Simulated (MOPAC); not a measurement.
Run report: C$_{4}$H$_{9}$Si (charge −2), geometry relaxation

C$_{4}$H$_{9}$Si, charge −2, multiplicity 2, computed with PM3, unrestricted, COSMO solvent acetonitrile (MOPAC 23.2.5).

The run did not end well. The geometry was optimised with PM3.

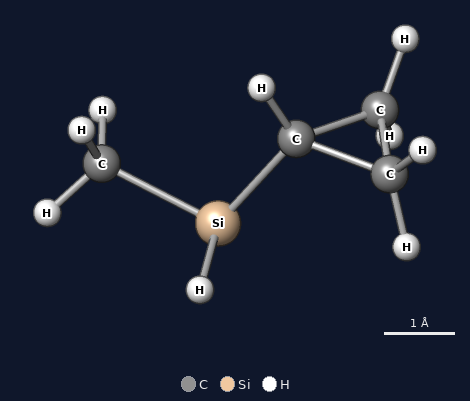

Figure 1. The structure as given in the input (ball-and-stick view, seen at a tilt). Bond lengths as drawn: C–C 1.50 Å, C–H 1.09 to 1.10 Å, C–Si 1.87 to 1.90 Å and H–Si 1.52 Å.

Outcome

```tsv
quantity	value
outcome	not converged
heat of formation	−109.67 kcal/mol
basis functions	29
largest force	0.245 eV/Å
⟨S²⟩	0.772
hardware	1 thread of Arm Neoverse N1, 54 GiB of memory available, shared host
peak memory	0.076 GiB
```

Diagnosis

The run did not converge. Its last values are not results. The record of the run, not the program, notes: gradient norm stays large. Notes on the run: TRUST RADIUS NOW LESS THAN  0.00010 OPTIMIZATION TERMINATING.

Input (calc.mop)
```
PM3 CHARGE=-2 CYCLES=200 DOUBLET EPS=35.7 UHF GNORM=0.1 AUX(PRECISION=6) T=10M THREADS=1
job C4H9Si

C      0.000000 1     0.000000 1     0.000000 1
Si     1.896653 1     0.000000 1     0.000000 1
C      2.387105 1     1.800082 1     0.000000 1
C      3.230965 1     2.258254 1    -1.147564 1
C      3.841863 1     2.088637 1     0.206818 1
H     -0.429184 1     0.698550 1     0.723548 1
H     -0.387906 1    -0.995254 1     0.233367 1
H     -0.383712 1     0.280939 1    -0.984986 1
H      2.164732 1    -0.360996 1     1.451155 1
H      1.638911 1     2.488673 1     0.418296 1
H      3.473907 1     1.552208 1    -1.950597 1
H      3.090286 1     3.261814 1    -1.566742 1
H      4.533143 1     1.258608 1     0.398080 1
H      4.156655 1     2.967787 1     0.781426 1
```

Command:
```bash
mopac calc.mop
```

Output
```
MOPAC v23.2.5
PM3 CALCULATION RESULTS

 *  PM3        - The PM3 Hamiltonian to be used
 *  DOUBLET    - SPIN STATE DEFINED AS A DOUBLET
 *  UHF        - UNRESTRICTED HARTREE-FOCK CALCULATION
 *
 *
 *
 *                 CHARGE ON SYSTEM = -2
 *
 *
 *
 *  EPS=35.7   - USE COSMO IMPLICIT SOLVATION MODEL
 *  THREADS=1  - MULTI-THREADING NOT USED
 *  CYCLES=    - DO A MAXIMUM OF 200 STEPS
 *  GNORM      - EXIT WHEN GRADIENT NORM DROPS BELOW 0.100
 *  AUX        - OUTPUT AUXILIARY INFORMATION
PM3 CHARGE=-2 CYCLES=200 DOUBLET EPS=35.7 UHF GNORM=0.1 AUX(PRECISION=6) T=10M THREADS=1
 job C4H9Si

   ATOM   CHEMICAL          X               Y               Z
  NUMBER   SYMBOL      (ANGSTROMS)     (ANGSTROMS)     (ANGSTROMS)

     1       C          0.00000000  *   0.00000000  *   0.00000000  *
     2      Si          1.89665300  *   0.00000000  *   0.00000000  *
     3       C          2.38710500  *   1.80008200  *   0.00000000  *
     4       C          3.23096500  *   2.25825400  *  -1.14756400  *
     5       C          3.84186300  *   2.08863700  *   0.20681800  *
     6       H         -0.42918400  *   0.69855000  *   0.72354800  *
     7       H         -0.38790600  *  -0.99525400  *   0.23336700  *
     8       H         -0.38371200  *   0.28093900  *  -0.98498600  *
     9       H          2.16473200  *  -0.36099600  *   1.45115500  *
    10       H          1.63891100  *   2.48867300  *   0.41829600  *
    11       H          3.47390700  *   1.55220800  *  -1.95059700  *
    12       H          3.09028600  *   3.26181400  *  -1.56674200  *
    13       H          4.53314300  *   1.25860800  *   0.39808000  *
    14       H          4.15665500  *   2.96778700  *   0.78142600  *

          CARTESIAN COORDINATES

    NO.       ATOM           X           Y           Z

     1         C          0.0000      0.0000      0.0000
     2        Si          1.8967      0.0000      0.0000
     3         C          2.3871      1.8001      0.0000
     4         C          3.2310      2.2583     -1.1476
     5         C          3.8419      2.0886      0.2068
     6         H         -0.4292      0.6986      0.7235
     7         H         -0.3879     -0.9953      0.2334
     8         H         -0.3837      0.2809     -0.9850
     9         H          2.1647     -0.3610      1.4512
    10         H          1.6389      2.4887      0.4183
    11         H          3.4739      1.5522     -1.9506
    12         H          3.0903      3.2618     -1.5667
    13         H          4.5331      1.2586      0.3981
    14         H          4.1567      2.9678      0.7814

           Empirical Formula: C4 H9 Si  =    14 atoms

      MOLECULAR POINT GROUP   :   C1

 DOUBLET STATE CALCULATION

          UHF CALCULATION, NO. OF ALPHA ELECTRONS =   16
                           NO. OF BETA  ELECTRONS =   15

          Geometry optimization using EF

          DIAGONAL MATRIX USED AS START HESSIAN
```

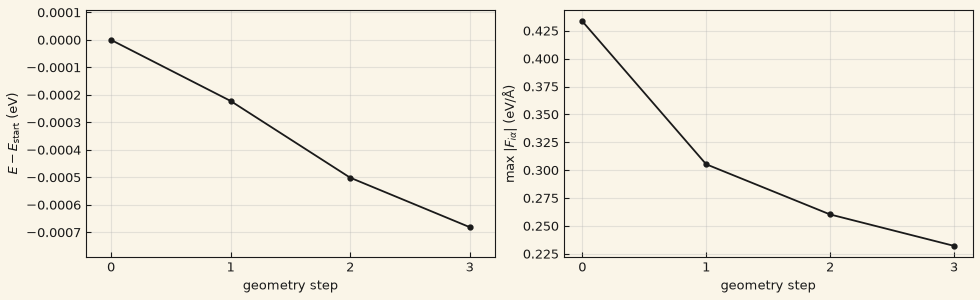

Figure 2. Progress of the relaxation, step by step (steps are counted from 0). The relaxation stopped without meeting its thresholds, so the last structure isn't shown to be converged. Over 3 geometry steps the energy falls by 0.001 eV. The largest force component goes from 0.43 to 0.23 eV/Å. C3 moves most after the best rigid fit: 0.006 Å. Largest moves by element: C 0.006 Å, H 0.003 Å, Si 0.003 Å. Distances before and after: C3–C4 1.496 → 1.485 Å. (Atoms are counted from 1 in the order of the input.)

```
 CYCLE:     1 TIME:   0.031 TIME LEFT: 10.00M  GRAD.:    17.915 HEAT: -109.6566
 CYCLE:     2 TIME:   0.023 TIME LEFT: 10.00M  GRAD.:    12.204 HEAT: -109.6617
 CYCLE:     3 TIME:   0.039 TIME LEFT: 10.00M  GRAD.:    10.906 HEAT: -109.6682
 CYCLE:     4 TIME:   0.016 TIME LEFT: 10.00M  GRAD.:    10.107 HEAT: -109.6723

     TRUST RADIUS NOW LESS THAN  0.00010 OPTIMIZATION TERMINATING
      THE GEOMETRY MAY NOT BE COMPLETELY OPTIMIZED
      (TO CONTINUE, ADD 'LET DDMIN=0.0' TO THE KEYWORD LINE)

 -------------------------------------------------------------------------------
 PM3 CHARGE=-2 CYCLES=200 DOUBLET EPS=35.7 UHF GNORM=0.1 AUX(PRECISION=6) T=10M THREADS=1
 job C4H9Si

     GEOMETRY OPTIMISED USING EIGENVECTOR FOLLOWING (EF).
     SCF FIELD WAS ACHIEVED

                              PM3 CALCULATION

          FINAL HEAT OF FORMATION =       -109.67230 KCAL/MOL =    -458.86889 KJ/MOL
          VAN DER WAALS AREA      =        138.96 SQUARE ANGSTROMS

          DIELECTRIC ENERGY       =        -10.08080 EV
          COSMO AREA              =        138.96 SQUARE ANGSTROMS
          COSMO VOLUME            =        131.66 CUBIC ANGSTROMS

          GRADIENT NORM           =         10.10728          =       2.70128 PER ATOM
          IONIZATION POTENTIAL    =          4.234053 EV
          ALPHA SOMO LUMO (EV)    =         -4.234  1.516
          BETA  SOMO LUMO (EV)    =         -7.278  1.504
          NO. OF ALPHA ELECTRONS  =         16
          NO. OF BETA  ELECTRONS  =         15
          MOLECULAR WEIGHT        =         85.2006         POINT GROUP:  C1

          MOLECULAR DIMENSIONS (Angstroms)

            Atom       Atom       Distance
            H    14    H     7     6.05490
            H    12    H     9     3.90986
            H    11    H     6     3.22937

          SCF CALCULATIONS        =         16

          WALL-CLOCK TIME         =      0.148 SECONDS
          COMPUTATION TIME        =      0.145 SECONDS

       FINAL  POINT  AND  DERIVATIVES

   PARAMETER     ATOM    TYPE            VALUE        GRADIENT
      1          1  C    CARTESIAN X    -0.000056     -0.044351  KCAL/ANGSTROM
      2          1  C    CARTESIAN Y     0.000072     -1.586969  KCAL/ANGSTROM
      3          1  C    CARTESIAN Z     0.000178     -0.079315  KCAL/ANGSTROM
      4          2 Si    CARTESIAN X     1.897572     -0.585868  KCAL/ANGSTROM
      5          2 Si    CARTESIAN Y     0.002305     -3.382226  KCAL/ANGSTROM
      6          2 Si    CARTESIAN Z     0.000172     -1.265023  KCAL/ANGSTROM
      7          3  C    CARTESIAN X     2.391855      2.119318  KCAL/ANGSTROM
      8          3  C    CARTESIAN Y     1.801314      0.554621  KCAL/ANGSTROM
      9          3  C    CARTESIAN Z    -0.003790     -1.361814  KCAL/ANGSTROM
     10          4  C    CARTESIAN X     3.227844      1.670977  KCAL/ANGSTROM
     11          4  C    CARTESIAN Y     2.256281     -0.741331  KCAL/ANGSTROM
     12          4  C    CARTESIAN Z    -1.144129      5.353684  KCAL/ANGSTROM
     13          5  C    CARTESIAN X     3.838154     -0.396047  KCAL/ANGSTROM
     14          5  C    CARTESIAN Y     2.086600      0.282737  KCAL/ANGSTROM
     15          5  C    CARTESIAN Z     0.207077     -3.692260  KCAL/ANGSTROM
     16          6  H    CARTESIAN X    -0.428748     -0.145990  KCAL/ANGSTROM
     17          6  H    CARTESIAN Y     0.697988     -0.215893  KCAL/ANGSTROM
     18          6  H    CARTESIAN Z     0.723068      0.181653  KCAL/ANGSTROM
     19          7  H    CARTESIAN X    -0.387781     -0.063428  KCAL/ANGSTROM
     20          7  H    CARTESIAN Y    -0.995074     -0.497798  KCAL/ANGSTROM
     21          7  H    CARTESIAN Z     0.233214     -0.021873  KCAL/ANGSTROM
     22          8  H    CARTESIAN X    -0.383004     -0.918425  KCAL/ANGSTROM
     23          8  H    CARTESIAN Y     0.280523      0.169156  KCAL/ANGSTROM
     24          8  H    CARTESIAN Z    -0.984523     -0.003010  KCAL/ANGSTROM
     25          9  H    CARTESIAN X     2.164988     -0.031231  KCAL/ANGSTROM
     26          9  H    CARTESIAN Y    -0.361895      0.759024  KCAL/ANGSTROM
     27          9  H    CARTESIAN Z     1.450709      0.260038  KCAL/ANGSTROM
     28         10  H    CARTESIAN X     1.639976     -2.014246  KCAL/ANGSTROM
     29         10  H    CARTESIAN Y     2.486019      3.470186  KCAL/ANGSTROM
     30         10  H    CARTESIAN Z     0.417515      1.295421  KCAL/ANGSTROM
     31         11  H    CARTESIAN X     3.473264      1.077357  KCAL/ANGSTROM
     32         11  H    CARTESIAN Y     1.552729     -0.334786  KCAL/ANGSTROM
     33         11  H    CARTESIAN Z    -1.949235     -1.520512  KCAL/ANGSTROM
     34         12  H    CARTESIAN X     3.091360     -2.007577  KCAL/ANGSTROM
     35         12  H    CARTESIAN Y     3.262111      1.042351  KCAL/ANGSTROM
     36         12  H    CARTESIAN Z    -1.566667     -0.533342  KCAL/ANGSTROM
     37         13  H    CARTESIAN X     4.532142      1.635576  KCAL/ANGSTROM
     38         13  H    CARTESIAN Y     1.259154     -0.256699  KCAL/ANGSTROM
     39         13  H    CARTESIAN Z     0.397562      0.079549  KCAL/ANGSTROM
     40         14  H    CARTESIAN X     4.157159     -0.296064  KCAL/ANGSTROM
     41         14  H    CARTESIAN Y     2.967947      0.737628  KCAL/ANGSTROM
     42         14  H    CARTESIAN Z     0.780715      1.306804  KCAL/ANGSTROM

   ATOM   CHEMICAL          X               Y               Z
  NUMBER   SYMBOL      (ANGSTROMS)     (ANGSTROMS)     (ANGSTROMS)

     1       C         -0.00005552  *   0.00007204  *   0.00017759  *
     2      Si          1.89757206  *   0.00230501  *   0.00017222  *
     3       C          2.39185458  *   1.80131411  *  -0.00379037  *
     4       C          3.22784368  *   2.25628080  *  -1.14412911  *
     5       C          3.83815351  *   2.08660046  *   0.20707747  *
     6       H         -0.42874816  *   0.69798796  *   0.72306758  *
     7       H         -0.38778083  *  -0.99507420  *   0.23321353  *
     8       H         -0.38300351  *   0.28052281  *  -0.98452314  *
     9       H          2.16498792  *  -0.36189505  *   1.45070892  *
    10       H          1.63997630  *   2.48601892  *   0.41751509  *
    11       H          3.47326441  *   1.55272919  *  -1.94923536  *
    12       H          3.09136045  *   3.26211073  *  -1.56666731  *
    13       H          4.53214157  *   1.25915370  *   0.39756189  *
    14       H          4.15715863  *   2.96794726  *   0.78071510  *

                             CARTESIAN COORDINATES

   1    C       -0.000055522     0.000072037     0.000177587
   2   Si        1.897572059     0.002305006     0.000172223
   3    C        2.391854578     1.801314110    -0.003790371
   4    C        3.227843675     2.256280800    -1.144129115
   5    C        3.838153508     2.086600464     0.207077466
   6    H       -0.428748156     0.697987961     0.723067579
   7    H       -0.387780826    -0.995074199     0.233213527
   8    H       -0.383003513     0.280522808    -0.984523144
   9    H        2.164987919    -0.361895047     1.450708922
  10    H        1.639976298     2.486018917     0.417515091
  11    H        3.473264409     1.552729188    -1.949235359
  12    H        3.091360448     3.262110735    -1.566667310
  13    H        4.532141565     1.259153696     0.397561889
  14    H        4.157158626     2.967947260     0.780715105

           Empirical Formula: C4 H9 Si  =    14 atoms

      MOLECULAR POINT GROUP   :   C1

          ALPHA EIGENVALUES
 -36.81089 -28.66836 -21.42293 -20.15977 -16.05208 -15.48310 -14.20909 -13.43162
 -12.71464 -11.65453 -11.19366 -10.83210  -9.98053  -9.32631  -7.81033  -4.23405
   1.51563   1.70431   4.04187   4.43410   4.52485   4.67756   4.71257   4.80877
   4.84690   5.45960   5.72948   5.90296   6.20687

           BETA EIGENVALUES
 -36.62704 -28.70819 -21.43796 -19.74007 -15.90171 -15.31669 -14.20585 -13.41951
 -12.71853 -11.63399 -11.13583 -10.72197  -9.76385  -8.54571  -7.27787   1.50412
   1.64493   3.86366   4.04666   4.61355   4.66403   4.76051   4.80668   4.88932
   4.99474   5.62383   5.71867   5.99645   6.68409

              NET ATOMIC CHARGES AND DIPOLE CONTRIBUTIONS

  ATOM NO.   TYPE          CHARGE      No. of ELECS.   s-Pop       p-Pop
    1          C          -0.231553        4.2316     1.14949     3.08207
    2         Si          -1.314126        5.3141     1.55224     3.76188
    3          C          -0.387872        4.3879     1.28713     3.10074
    4          C          -0.141050        4.1411     1.14677     2.99428
    5          C          -0.144869        4.1449     1.14649     2.99838
    6          H           0.035476        0.9645     0.96452
    7          H           0.034718        0.9653     0.96528
    8          H           0.041391        0.9586     0.95861
    9          H          -0.121233        1.1212     1.12123
   10          H           0.051431        0.9486     0.94857
   11          H           0.050866        0.9491     0.94913
   12          H           0.038379        0.9616     0.96162
   13          H           0.047249        0.9528     0.95275
   14          H           0.041193        0.9588     0.95881
 DIPOLE           X         Y         Z       TOTAL
 POINT-CHG.     1.756     5.931    -1.989     6.498
 HYBRID        -2.043     1.597     2.419     3.546
 SUM           -0.287     7.529     0.430     7.546

          ATOMIC ORBITAL ELECTRON POPULATIONS

     Atom    s        px        py        pz
    1  C   1.14949   1.05332   1.00982   1.01892
    2 Si   1.55224   1.04759   1.59573   1.11856
    3  C   1.28713   0.91311   1.20839   0.97925
    4  C   1.14677   1.10446   0.97170   0.91812
    5  C   1.14649   1.00586   0.98573   1.00679
    6  H   0.96452
    7  H   0.96528
    8  H   0.95861
    9  H   1.12123
   10  H   0.94857
   11  H   0.94913
   12  H   0.96162
   13  H   0.95275
   14  H   0.95881

                    (SZ)    =    0.500000
                    (S**2)  =    0.772185

          ATOMIC ORBITAL SPIN POPULATIONS

    Atom   Total    s     px     py     pz
         Atomic
    1  C -0.0721 -0.008 -0.047 -0.010 -0.007
    2 Si  0.5798  0.074  0.109  0.318  0.079
    3  C  0.6575  0.198  0.059  0.330  0.070
    4  C -0.0574 -0.007 -0.031 -0.011 -0.009
    5  C -0.0561 -0.007 -0.034 -0.010 -0.005
    6  H  0.0110  0.011
    7  H  0.0095  0.009
    8  H  0.0075  0.008
    9  H -0.0785 -0.079
   10  H -0.0352 -0.035
   11  H  0.0075  0.008
   12  H  0.0101  0.010
   13  H  0.0070  0.007
   14  H  0.0095  0.009

 *                    *
 * JOB ENDED NORMALLY *
 *                    *

 TOTAL JOB TIME:             0.16 SECONDS

 == MOPAC DONE ==
```

Trajectory as extended XYZ (Å, eV, eV/Å), 4 frames, from step=0 to step=3
```
14
Properties=species:S:1:pos:R:3:forces:R:3 step=0 energy=-4.75516
C     0.0000    0.0000    0.0000   -0.0405   0.0592   0.0101
Si    1.8967    0.0000    0.0000    0.0212   0.1813   0.0507
C     2.3871    1.8001    0.0000    0.4336   0.1115  -0.2179
C     3.2310    2.2583   -1.1476   -0.2377  -0.1552   0.2123
C     3.8419    2.0886    0.2068   -0.3371  -0.1252   0.0000
H    -0.4292    0.6986    0.7235    0.0264  -0.0121  -0.0316
H    -0.3879   -0.9953    0.2334   -0.0055   0.0312  -0.0024
H    -0.3837    0.2809   -0.9850    0.0499  -0.0132   0.0209
H     2.1647   -0.3610    1.4512    0.0032  -0.0345  -0.0091
H     1.6389    2.4887    0.4183    0.0741  -0.1371  -0.0448
H     3.4739    1.5522   -1.9506   -0.0399   0.0189   0.0684
H     3.0903    3.2618   -1.5667    0.0894   0.0198  -0.0090
H     4.5331    1.2586    0.3981   -0.0791   0.0342  -0.0148
H     4.1567    2.9678    0.7814    0.0420   0.0213  -0.0328
14
Properties=species:S:1:pos:R:3:forces:R:3 step=1 energy=-4.75538
C    -0.0001    0.0000    0.0002   -0.0008   0.0660   0.0019
Si    1.8975    0.0021    0.0001    0.0268   0.1599   0.0595
C     2.3921    1.8014   -0.0040   -0.1250  -0.0249   0.0807
C     3.2280    2.2562   -1.1435   -0.0743   0.0483  -0.3053
C     3.8381    2.0867    0.2066    0.0511  -0.0149   0.2034
H    -0.4288    0.6980    0.7231    0.0081   0.0086  -0.0085
H    -0.3878   -0.9951    0.2332   -0.0001   0.0206   0.0012
H    -0.3831    0.2806   -0.9845    0.0411  -0.0080   0.0020
H     2.1650   -0.3618    1.4508   -0.0003  -0.0377  -0.0121
H     1.6398    2.4864    0.4176    0.0990  -0.1646  -0.0631
H     3.4734    1.5527   -1.9494   -0.0499   0.0238   0.0784
H     3.0912    3.2622   -1.5668    0.0899  -0.0569   0.0293
H     4.5323    1.2591    0.3976   -0.0767   0.0182  -0.0056
H     4.1571    2.9681    0.7808    0.0109  -0.0385  -0.0617
14
Properties=species:S:1:pos:R:3:forces:R:3 step=2 energy=-4.75566
C    -0.0001    0.0000    0.0002    0.0014   0.0699   0.0029
Si    1.8975    0.0022    0.0002    0.0261   0.1489   0.0554
C     2.3919    1.8014   -0.0039   -0.1069  -0.0248   0.0680
C     3.2279    2.2563   -1.1439   -0.0737   0.0380  -0.2603
C     3.8381    2.0866    0.2069    0.0311  -0.0130   0.1778
H    -0.4288    0.6980    0.7231    0.0067   0.0089  -0.0082
H    -0.3878   -0.9951    0.2332    0.0021   0.0210   0.0011
H    -0.3830    0.2805   -0.9845    0.0402  -0.0077   0.0009
H     2.1650   -0.3618    1.4507    0.0012  -0.0332  -0.0115
H     1.6399    2.4862    0.4176    0.0925  -0.1556  -0.0591
H     3.4733    1.5527   -1.9493   -0.0479   0.0183   0.0708
H     3.0913    3.2622   -1.5667    0.0883  -0.0500   0.0255
H     4.5322    1.2592    0.3976   -0.0732   0.0140  -0.0043
H     4.1571    2.9680    0.7808    0.0122  -0.0346  -0.0588
14
Properties=species:S:1:pos:R:3:forces:R:3 step=3 energy=-4.75584
C    -0.0001    0.0001    0.0002    0.0019   0.0688   0.0034
Si    1.8976    0.0023    0.0002    0.0254   0.1467   0.0549
C     2.3919    1.8013   -0.0038   -0.0919  -0.0241   0.0591
C     3.2278    2.2563   -1.1441   -0.0725   0.0321  -0.2322
C     3.8382    2.0866    0.2071    0.0172  -0.0123   0.1601
H    -0.4287    0.6980    0.7231    0.0063   0.0094  -0.0079
H    -0.3878   -0.9951    0.2332    0.0027   0.0216   0.0009
H    -0.3830    0.2805   -0.9845    0.0398  -0.0073   0.0001
H     2.1650   -0.3619    1.4507    0.0014  -0.0329  -0.0113
H     1.6400    2.4860    0.4175    0.0873  -0.1505  -0.0562
H     3.4733    1.5527   -1.9492   -0.0467   0.0145   0.0659
H     3.0914    3.2621   -1.5667    0.0871  -0.0452   0.0231
H     4.5321    1.2592    0.3976   -0.0709   0.0111  -0.0034
H     4.1572    2.9679    0.7807    0.0128  -0.0320  -0.0567
```
